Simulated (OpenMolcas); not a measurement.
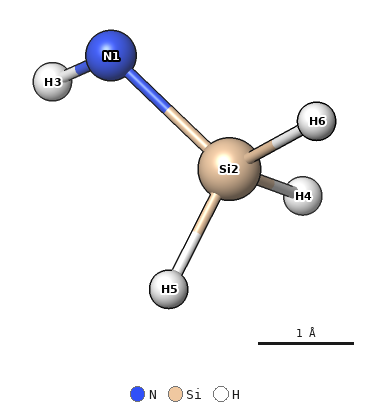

Fig. 1: The input geometry (ball-and-stick view, seen at a tilt; atoms are numbered from 1 in the order of the input). Bond lengths as drawn: H–N 1.02 Å, H–Si 1.48 to 1.49 Å and N–Si 1.75 Å.

## Excited-state calculation of SiNH4 (part 1 of 2)

- system: SiNH4, multiplicity 2, SMILES [NH][SiH3]
- method: CASSCF/ANO-R2, sfX2C (OpenMolcas 26.06)

The geometry comes from this level: PBE0-D4/def2-TZVP.

Input file
```
&GATEWAY
Coord=input.xyz
Basis=ANO-R2
Group=NoSym
RICD
&SEWARD
&RASSCF
FileOrb=$CurrDir/step1.RasOrb
Spin=2
Nactel=5 0 0
Inactive=10
Ras2=5
CIRoot=2 2 1
OrbListing=Nothing
```

File input.xyz
```
6

N      0.592100    -0.835200     0.909500
Si    -0.203700     0.347600    -0.110000
H      0.922800    -1.640700     0.372700
H     -1.310600    -0.282300    -0.885500
H      0.789500     0.911800    -1.068900
H     -0.748100     1.434800     0.736200
```

Run as:
```bash
export MOLCAS_MEM=1860
pymolcas step2.input > step2.log
```

The program's output
```
--- Start Module: gateway ---

                                              &GATEWAY

                       available to each process: 1.9 GB of memory, 1 thread

++    Symmetry information:
      ---------------------

                    Character Table for C1

                             E
                    a        1  x, y, xy, Rz, z, xz, Ry, yz, Rx, I
--

++    Basis set information:
      ----------------------

      Basis set label: N.ANO-R...4S4P2D1F.

      Electronic valence basis set:
      ------------------
      Associated Effective Charge   7.000000 au
      Associated Actual Charge      7.000000 au
      Nuclear Model: Finite nucleus - Gaussian distribution
        Gaussian exponent, Xi/bohr**(-2):  6.28656E+08

      Shell  nPrim  nBasis  Cartesian Spherical Contaminant
         s      13       4        X
         p       8       4        X
         d       4       2                 X
         f       3       1                 X

      Basis set label: SI.ANO-R...5S4P3D1F.

      Electronic valence basis set:
      ------------------
      Associated Effective Charge  14.000000 au
      Associated Actual Charge     14.000000 au
      Nuclear Model: Finite nucleus - Gaussian distribution
        Gaussian exponent, Xi/bohr**(-2):  4.34677E+08

      Shell  nPrim  nBasis  Cartesian Spherical Contaminant
         s      16       5        X
         p      11       4        X
         d       7       3                 X
         f       5       1                 X

      Basis set label: H.ANO-R...3S2P1D.

      Electronic valence basis set:
      ------------------
      Associated Effective Charge   1.000000 au
      Associated Actual Charge      1.000000 au
      Nuclear Model: Finite nucleus - Gaussian distribution
        Gaussian exponent, Xi/bohr**(-2):  2.12482E+09

      Shell  nPrim  nBasis  Cartesian Spherical Contaminant
         s       7       3        X
         p       4       2        X
         d       2       1                 X
--

++    Molecular structure info:
      -------------------------

                    ************************************************
                    **** Cartesian Coordinates / bohr, angstrom ****
                    ************************************************

     Center  Label                x              y              z                     x              y              z
        1      N1               1.118907      -1.578299       1.718706              0.592100      -0.835200       0.909500
        2      SI2             -0.384937       0.656869      -0.207870             -0.203700       0.347600      -0.110000
        3      H3               1.743839      -3.100474       0.704301              0.922800      -1.640700       0.372700
        4      H4              -2.476675      -0.533470      -1.673352             -1.310600      -0.282300      -0.885500
        5      H5               1.491939       1.723052      -2.019928              0.789500       0.911800      -1.068900
        6      H6              -1.413704       2.711379       1.391216             -0.748100       1.434800       0.736200

                    ***************************************
                    *    InterNuclear Distances / bohr    *
                    ***************************************

               1 N1            2 SI2           3 H3            4 H4            5 H5            6 H6
    1 N1       0.000000
    2 SI2      3.311981        0.000000
    3 H3       1.933022        4.413770        0.000000
    4 H4       5.052320        2.817785        5.482288        0.000000
    5 H5       5.001546        2.818327        5.545384        4.578417        0.000000
    6 H6       4.992265        2.799366        6.649779        4.588086        4.588623        0.000000

                    *******************************************
                    *    InterNuclear Distances / angstrom    *
                    *******************************************

               1 N1            2 SI2           3 H3            4 H4            5 H5            6 H6
    1 N1       0.000000
    2 SI2      1.752625        0.000000
    3 H3       1.022911        2.335667        0.000000
    4 H4       2.673573        1.491108        2.901102        0.000000
    5 H5       2.646704        1.491394        2.934491        2.422794        0.000000
    6 H6       2.641793        1.481361        3.518912        2.427911        2.428195        0.000000

                    **************************************
                    *    Valence Bond Angles / degree    *
                    **************************************
                          Atom centers                 Phi
                      4 H4       2 SI2      5 H5       108.65
                      4 H4       2 SI2      6 H6       109.53
                      5 H5       2 SI2      6 H6       109.53
--

            Nuclear Potential Energy             56.67442510 au

--- Stop Module: gateway /rc=_RC_ALL_IS_WELL_ ---

--- Start Module: seward ---

                                              &SEWARD

                       available to each process: 1.9 GB of memory, 1 thread

               SEWARD will generate:
                  Multipole Moment integrals up to order  2
                  Kinetic Energy integrals
                  Nuclear Attraction integrals (finite nuclei - Gaussian type)
                  One-Electron Hamiltonian integrals
                  Velocity integrals
                  Relativistic X2C integrals
                  Orbital angular momentum around (  0.0921  -0.0634   0.3617 )
                  Velocity quadrupole around (  0.0921  -0.0634   0.3617 )
                  Atomic mean-field integrals
                  RI decomposed two-electron repulsion integrals stored Cholesky style
                   - acCD auxiliary basis
                   - CD Threshold:   1.00E-04

                   Integrals are discarded if absolute value <: 1.00E-14
                   Integral cutoff threshold is set to       <: 1.00E-16

            Nuclear Potential Energy             56.67442510 au

      Basis set specifications :
      Symmetry species         a
      Basis functions          128

--- Stop Module: seward /rc=_RC_ALL_IS_WELL_ ---
--- Module seward spent 2 seconds ---

--- Start Module: rasscf ---

                                              &RASSCF

                       available to each process: 1.9 GB of memory, 1 thread

      Header of the ONEINT file:
      --------------------------

      OrdInt status: non-squared

      Cartesian coordinates in angstrom:
      -----------------------------------------------------
      No.  Label        X            Y            Z
      -----------------------------------------------------
       1   N1         0.59210000  -0.83520000   0.90950000
       2   SI2       -0.20370000   0.34760000  -0.11000000
       3   H3         0.92280000  -1.64070000   0.37270000
       4   H4        -1.31060000  -0.28230000  -0.88550000
       5   H5         0.78950000   0.91180000  -1.06890000
       6   H6        -0.74810000   1.43480000   0.73620000
      -----------------------------------------------------
      Nuclear repulsion energy =   56.67442510

++    Wave function specifications:
      -----------------------------

      Number of closed shell electrons          20
      Number of electrons in active shells       5
      Max number of holes in RAS1 space          0
      Max nr of electrons in RAS3 space          0
      Number of inactive orbitals               10
      Number of active orbitals                  5
      Number of secondary orbitals             113
      Spin quantum number                      0.5
      State symmetry                             1
--

++    Orbital specifications:
      -----------------------

      Symmetry species                           1
                                                 a
      Frozen orbitals                            0
      Inactive orbitals                         10
      Active orbitals                            5
      RAS1 orbitals                              0
      RAS2 orbitals                              5
      RAS3 orbitals                              0
      Secondary orbitals                       113
      Deleted orbitals                           0
      Number of basis functions                128
--

++    CI expansion specifications:
      ----------------------------

      Number of CSFs                            75
      Number of determinants                   100
      Number of root(s) required                 2
      Root chosen for geometry opt.              2
      CI roots used                              1     2
      weights                                0.500 0.500
      highest root included in the CI            2
      max. size of the explicit Hamiltonian     75
--

++    Optimization specifications:
      ----------------------------

      RASSCF algorithm: LK RI/DF
      Maximum number of macro iterations       200
      Maximum number of SX iterations          100
      Threshold for RASSCF energy            1.000E-08
      Threshold for max MO rotation          1.000E-01
      Threshold for max BLB element          1.000E-04
      Level shift parameter                  5.000E-01
      Make Quasi-Newton update
--

      The MO-coefficients are taken from the file:
      step1.RasOrb
      Title: RASSCF canonical orbitals for CASPT2

      Total molecular charge    0.00

      ************************************************************************************************************************
      *                                            Wave function control section                                             *
      ************************************************************************************************************************

                                         RASSCF iterations: Energy and convergence statistics
                                         ----------------------------------------------------
```

Time and hardware: the OpenMolcas run behind this (6 atoms in its input) took 24 s of wall time on one thread of Intel Xeon 6975P-C (Granite Rapids). The host was shared with other jobs.
